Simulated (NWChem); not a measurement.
# Single-point calculation, with input and output: SiH2OF2

- system: SiH2OF2, SMILES O[SiH](F)F
- method: CCSD(T)/6-311+G**, RHF (NWChem 7.3.0)

The geometry comes from this level: PBE0-D4/def2-TZVP.

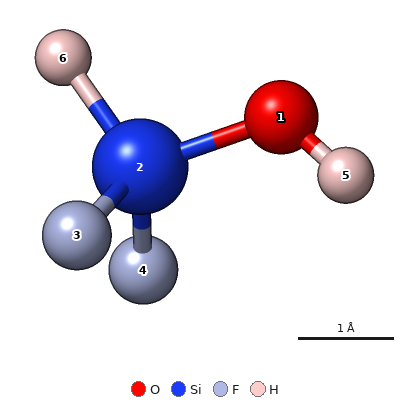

Fig. 1: The input geometry (ball-and-stick view, seen at a tilt; atoms are numbered from 1 in the order of the input). Bond lengths as drawn: F–Si 1.58 Å, H–O 0.96 Å, H–Si 1.46 Å and O–Si 1.61 Å.

**Summary**

```csv
quantity,value
outcome,converged
total energy,−564.850743 hartree
SCF energy,−564.111115 hartree
MP2 energy,−564.824134 hartree
CCSD energy,−564.832995 hartree
correlation energy,−0.739628 hartree
(T) correction,−0.017747 hartree
basis functions,108
hardware,"1 thread of Intel Xeon (Granite Rapids), 16 GiB of memory available, shared host"
wall time,3.1 min
peak memory,0.41 GiB
```

**The input**
```
echo
start f2h2osi
title "F2H2OSi"
memory stack 880 mb heap 220 mb global 1100 mb

geometry units angstroms noautosym nocenter noautoz
  O        0.027700       1.137900      -0.556400
  Si       0.121400      -0.236200       0.285200
  F        0.731800      -1.405100      -0.592400
  F       -1.315500      -0.739700       0.722100
  H       -0.477400       1.183000      -1.369500
  H        0.954100      -0.003800       1.464900
end

basis spherical bse
  O library 6-311+G**
  Si library 6-311+G**
  F library 6-311+G**
  H library 6-311+G**
end

scf
  thresh 1e-08
  maxiter 80
  noprint "final vectors analysis"
end

ccsd
  freeze core 8
  maxiter 60
end

task ccsd(t) energy
```

Command:
```bash
nwchem f2h2osi.nw > f2h2osi.out
```

**Log**
```
============================== echo of input deck ==============================
echo
start f2h2osi
title "F2H2OSi"
memory stack 880 mb heap 220 mb global 1100 mb

geometry units angstroms noautosym nocenter noautoz
  O        0.027700       1.137900      -0.556400
  Si       0.121400      -0.236200       0.285200
  F        0.731800      -1.405100      -0.592400
  F       -1.315500      -0.739700       0.722100
  H       -0.477400       1.183000      -1.369500
  H        0.954100      -0.003800       1.464900
end

basis spherical bse
  O library 6-311+G**
  Si library 6-311+G**
  F library 6-311+G**
  H library 6-311+G**
end

scf
  thresh 1e-08
  maxiter 80
  noprint "final vectors analysis"
end

ccsd
  freeze core 8
  maxiter 60
end

task ccsd(t) energy
================================================================================

             Northwest Computational Chemistry Package (NWChem) 7.3.0
             --------------------------------------------------------

           Job information
           ---------------

    nwchem branch   = 7.3.0
    use scalapack   = T
    input           = f2h2osi.nw
    prefix          = f2h2osi.
    data base       = ./f2h2osi.db
    status          = startup
    nproc           =        1

           Memory information
           ------------------

    heap     =     28835834 doubles =      220.0 Mbytes
    stack    =    115343359 doubles =      880.0 Mbytes
    global   =    144179200 doubles =     1100.0 Mbytes (distinct from heap & stack)
    total    =    288358393 doubles =     2200.0 Mbytes
    verify   = yes
    hardfail = no

           Directory information
           ---------------------

  0 permanent = .
  0 scratch   = .

                                NWChem Input Module
                                -------------------

                                      F2H2OSi
                                      -------

 Scaling coordinates for geometry "geometry" by  1.889725989
 (inverse scale =  0.529177249)

                             Geometry "geometry" -> ""
                             -------------------------

 Output coordinates in angstroms (scale by  1.889725989 to convert to a.u.)

  No.       Tag          Charge          X              Y              Z
 ---- ---------------- ---------- -------------- -------------- --------------
    1 O                    8.0000     0.02770000     1.13790000    -0.55640000
    2 Si                  14.0000     0.12140000    -0.23620000     0.28520000
    3 F                    9.0000     0.73180000    -1.40510000    -0.59240000
    4 F                    9.0000    -1.31550000    -0.73970000     0.72210000
    5 H                    1.0000    -0.47740000     1.18300000    -1.36950000
    6 H                    1.0000     0.95410000    -0.00380000     1.46490000

      Atomic Mass
      -----------

      O                 15.994910
      Si                27.976930
      F                 18.998400
      H                  1.007825

 Effective nuclear repulsion energy (a.u.)     188.4139632957

            Nuclear Dipole moment (a.u.)
            ----------------------------
        X                 Y               Z
 ---------------- ---------------- ----------------
    -5.3959235878   -23.2957860968     1.5199066126

            XYZ format geometry
            -------------------
     6
 geometry
 O                     0.02770000     1.13790000    -0.55640000
 Si                    0.12140000    -0.23620000     0.28520000
 F                     0.73180000    -1.40510000    -0.59240000
 F                    -1.31550000    -0.73970000     0.72210000
 H                    -0.47740000     1.18300000    -1.36950000
 H                     0.95410000    -0.00380000     1.46490000

 ==============================================================================
                                internuclear distances
 ------------------------------------------------------------------------------
       center one      |      center two      | atomic units |  angstroms
 ------------------------------------------------------------------------------
    2 Si               |   1 O                |     3.05015  |     1.61407
    3 F                |   2 Si               |     2.99335  |     1.58401
    4 F                |   2 Si               |     2.99334  |     1.58401
    5 H                |   1 O                |     1.81088  |     0.95828
    6 H                |   2 Si               |     2.76384  |     1.46256
 ------------------------------------------------------------------------------
                         number of included internuclear distances:          5
 ==============================================================================

 ==============================================================================
                                 internuclear angles
 ------------------------------------------------------------------------------
        center 1       |       center 2       |       center 3       |  degrees
 ------------------------------------------------------------------------------
    2 Si               |   1 O                |   5 H                |   120.87
    1 O                |   2 Si               |   3 F                |   111.21
    1 O                |   2 Si               |   4 F                |   111.21
    1 O                |   2 Si               |   6 H                |   108.56
    3 F                |   2 Si               |   4 F                |   105.53
    3 F                |   2 Si               |   6 H                |   110.17
    4 F                |   2 Si               |   6 H                |   110.15
 ------------------------------------------------------------------------------
                            number of included internuclear angles:          7
 ==============================================================================

                      Basis "ao basis" -> "" (spherical)
                      -----
  [basis functions not shown]

 Summary of "ao basis" -> "" (spherical)
 ------------------------------------------------------------------------------
       Tag                 Description            Shells   Functions and Types
 ---------------- ------------------------------  ------  ---------------------
 O                         6-311+G**                10       22   5s4p1d
 Si                        6-311+G**                14       30   7s6p1d
 F                         6-311+G**                10       22   5s4p1d
 H                         6-311+G**                 4        6   3s1p

                                 NWChem SCF Module
                                 -----------------

                                      F2H2OSi

  ao basis        = "ao basis"
  functions       =   108
  atoms           =     6
  closed shells   =    21
  open shells     =     0
  charge          =   0.00
  wavefunction    = RHF
  input vectors   = atomic
  output vectors  = ./f2h2osi.movecs
  use symmetry    = F
  symmetry adapt  = F

 Summary of "ao basis" -> "ao basis" (spherical)
 ------------------------------------------------------------------------------
       Tag                 Description            Shells   Functions and Types
 ---------------- ------------------------------  ------  ---------------------
 O                         6-311+G**                10       22   5s4p1d
 Si                        6-311+G**                14       30   7s6p1d
 F                         6-311+G**                10       22   5s4p1d
 H                         6-311+G**                 4        6   3s1p

 Forming initial guess at       0.0s

      Superposition of Atomic Density Guess
      -------------------------------------

 Sum of atomic energies:        -563.42990493

      Non-variational initial energy
      ------------------------------

 Total energy =    -564.345567
 1-e energy   =   -1157.401996
 2-e energy   =     404.642465
 HOMO         =      -0.487035
 LUMO         =       0.022042

 Starting SCF solution at       0.3s

 ----------------------------------------------
         Quadratically convergent ROHF

 Convergence threshold     :          1.000E-08
 Maximum no. of iterations :           80
 Final Fock-matrix accuracy:          1.000E-10
 ----------------------------------------------

              iter       energy          gnorm     gmax       time
             ----- ------------------- --------- --------- --------
                 1     -564.0253786260  1.34D+00  3.05D-01      1.0
                 2     -564.1041198729  3.16D-01  5.44D-02      2.4
                 3     -564.1110853775  1.85D-02  3.95D-03      4.1
                 4     -564.1111146202  1.30D-04  2.84D-05      6.9
                 5     -564.1111146219  1.30D-08  2.86D-09     11.6
                 6     -564.1111146219  3.59D-10  9.94D-11     13.6

       Final RHF  results
       ------------------

         Total SCF energy =   -564.111114621924
      One-electron energy =  -1159.672644669736
      Two-electron energy =    407.147566752133
 Nuclear repulsion energy =    188.413963295679

        Time for solution =     13.3s

             Final eigenvalues
             -----------------

              1
    1  -68.8872
    2  -26.3086
    3  -26.3085
    4  -20.5956
    5   -6.2249
    6   -4.3342
    7   -4.3338
    8   -4.3319
    9   -1.6255
   10   -1.6044
   11   -1.3867
   12   -0.8256
   13   -0.7556
   14   -0.7335
   15   -0.7112
   16   -0.6958
   17   -0.6756
   18   -0.6561
   19   -0.5874
   20   -0.5569
   21   -0.5498
   22    0.0580
   23    0.0720
   24    0.0743
   25    0.0764
   26    0.1834
   27    0.1871
   28    0.2104
   29    0.2296
   30    0.2432
   31    0.2752

 center of mass
 --------------
 x =  -0.15231965 y =  -0.62928135 z =   0.03689461

 moments of inertia (a.u.)
 ------------------
         321.732616060930          14.903575930279          83.424879907430
          14.903575930279         256.758165588444          26.560480801695
          83.424879907430          26.560480801695         379.783801242776

  Mulliken analysis of the total density
  --------------------------------------

    Atom       Charge   Shell Charges
 -----------   ------   -------------------------------------------------------
    1 O    8     8.66   1.08  0.91  0.94  0.97  2.16  0.86  1.74 -0.07  0.06  0.01
    2 Si  14    12.70   0.79  1.18  0.96  1.03  0.70  0.15  1.95  3.95  0.58  0.75  0.19  0.03  0.01  0.44
    3 F    9     9.39   1.08  0.92  1.14  1.07  2.44  0.94  1.90 -0.12  0.02  0.00
    4 F    9     9.39   1.08  0.92  1.14  1.07  2.44  0.94  1.90 -0.12  0.02  0.00
    5 H    1     0.70   0.25  0.33  0.04  0.07
    6 H    1     1.16   0.24  0.63  0.27  0.01

       Multipole analysis of the density wrt the origin
       ------------------------------------------------

     L   x y z        total         open         nuclear
     -   - - -        -----         ----         -------
     0   0 0 0     -0.000000      0.000000     42.000000

     1   1 0 0     -0.024474      0.000000     -5.395924
     1   0 1 0      0.404107      0.000000    -23.295786
     1   0 0 1     -0.245530      0.000000      1.519907

     2   2 0 0    -22.649618      0.000000     77.653975
     2   1 1 0     -1.015415      0.000000     -4.336230
     2   1 0 1      2.796728      0.000000    -35.846628
     2   0 2 0    -24.144845      0.000000    125.816666
     2   0 1 1     -1.589409      0.000000    -17.675376
     2   0 0 2    -18.932235      0.000000     55.309187

                   Four-Index Transformation
                   -------------------------
          Number of basis functions:            108
          Number of shells:                      52
          Number of occupied orbitals:           21
          Number of occ. correlated orbitals:    13
          Block length:                          16
          Superscript MO index range:      9 -   21
          Subscript MO index range:        9 -  108
          MO coefficients read from:  ./f2h2osi.movecs
          Number of operator matrices in core:  182
          Half-transformed integrals produced

     Pass:    1     Index range:    9  -   21     Time:      3.28
 ------------------------------------------
 MP2 Energy (coupled cluster initial guess)
 ------------------------------------------
 Reference energy:           -564.111114621924457
 MP2 Corr. energy:             -0.713018988432140
 Total MP2 energy:           -564.824133610356625

 ****************************************************************************
              the segmented parallel ccsd program:    1 nodes
 ****************************************************************************

 level of theory    ccsd(t)
 number of core         8
 number of occupied    13
 number of virtual     87
 number of deleted      0
 total functions      108
 number of shells      52
 basis label          566

   ***** ccsd parameters *****
   iprt   =     0
   convi  =  0.100E-05
   maxit  =    60
   mxvec  =     5
 memory            144162860
  Using  1 OpenMP thread(s) in CCSD
  Failed reading restart vector from ./f2h2osi.t2
  Using MP2 initial guess vector

 iter     correlation     delta       rms       T2     Non-T2      Main
             energy      energy      error      ampl     ampl      Block
                                                time     time      time
   1     -0.7023811361 -7.024D-01  5.869D-02    10.25     0.01     9.71
   2     -0.7199026557 -1.752D-02  1.357D-01    10.25     0.01     9.73
   3     -0.7198562679  4.639D-05  3.841D-03    10.09     0.01     9.57
   4     -0.7216310407 -1.775D-03  9.026D-04     9.97     0.01     9.48
   5     -0.7218862753 -2.552D-04  3.103D-03    10.58     0.02    10.05
   6     -0.7218807504  5.525D-06  2.435D-04     9.91     0.01     9.42
   7     -0.7218808819 -1.315D-07  2.403D-04     9.81     0.02     9.29
   8     -0.7218812063 -3.244D-07  1.086D-04     9.82     0.01     9.31
   9     -0.7218800337  1.173D-06  2.291D-05     9.90     0.01     9.39
  10     -0.7218802940 -2.603D-07  9.263D-06     9.98     0.02     9.45
  11     -0.7218804569 -1.628D-07  2.680D-06     9.80     0.01     9.31
  12     -0.7218804969 -4.003D-08  4.466D-07     9.90     0.01     9.41
                  *************converged*************

 -----------
 CCSD Energy
 -----------
 Reference energy:            -564.111114621924457
 CCSD corr. energy:             -0.721880496900701
 Total CCSD energy:           -564.832995118825124

 --------------------------------
 Spin Component Scaled (SCS) CCSD
 --------------------------------
 Same spin contribution:                 -0.167114958587312
 Same spin scaling factor:                1.130000000000000
 Opposite spin contribution:             -0.554765538313389
 Opposite spin scaling fact.:             1.270000000000000
 SCS-CCSD correlation energy:            -0.893392136861666
 Total SCS-CCSD energy:                -565.004506758786079
 memory            144162860

*********triples calculation*********

nkpass=    1; nvpass=    1; memdrv=         498423; memtrn=        1033559; memavail=      144161716
 memory available/node                      144161716
 total number of virtual orbitals        87
 number of virtuals per integral pass    87
 number of integral evaluations           1
 number of occupied per triples pass     13
 number of triples passes                 1

 commencing integral evaluation        1 at         123.76
  symmetry use  F
 commencing triples evaluation - blocking       1
 Time for integral evaluation pass     1        8.38
 Time for triples evaluation pass      1       39.72

 pseudo-e(mp4)  -0.19247706443020E-01
 pseudo-e(mp5)   0.15002968424579E-02
        e(t)    -0.17747409600562E-01

 --------------
 CCSD(T) Energy
 --------------
 Reference energy:                    -564.111114621924457

 CCSD corr. energy:                     -0.721880496900701
 T(CCSD) corr. energy:                  -0.019247706443020
 Total CCSD+T(CCSD) energy:           -564.852242825268149

 CCSD corr. energy:                     -0.721880496900701
 (T) corr. energy:                      -0.017747409600562
 Total CCSD(T) energy:                -564.850742528425712

 routine      calls  cpu(0)   cpu-min  cpu-ave  cpu-max   i/o
 aoccsd          1     0.02     0.02     0.02     0.02    0.00
 iterdrv         1     0.04     0.04     0.04     0.04    0.00
 pampt          12     0.23     0.23     0.23     0.23    0.00
 t2pm           12     0.39     0.39     0.39     0.39    0.00
 sxy            12     1.63     1.63     1.63     1.63    0.00
 ints     21824592    72.77    72.77    72.77    72.77    0.00
 t2eri       16536    31.78    31.78    31.78    31.78    0.00
 idx2        16536     5.37     5.37     5.37     5.37    0.00
 idx34          12     0.38     0.38     0.38     0.38    0.00
 ht2pm          12     0.56     0.56     0.56     0.56    0.00
 itm            12     4.96     4.96     4.96     4.96    0.00
 pdiis          12     0.12     0.12     0.12     0.12    0.00
 triples         1     0.00     0.00     0.00     0.00    0.00
 rdtrpo          1     0.02     0.02     0.02     0.02    0.00
 trpmos          1     8.38     8.38     8.38     8.38    0.00
 trpdrv          1     2.53     2.53     2.53     2.53    0.00
 dovvv      205842    26.25    26.25    26.25    26.25    0.00
 doooo      205842     4.56     4.56     4.56     4.56    0.00
 tengy      191139     6.28     6.28     6.28     6.28    0.00
 Total               166.28   166.28   166.28   166.28    0.00

 Task  times  cpu:      185.5s     wall:      185.5s
 Total times  cpu:      185.5s     wall:      185.5s
```
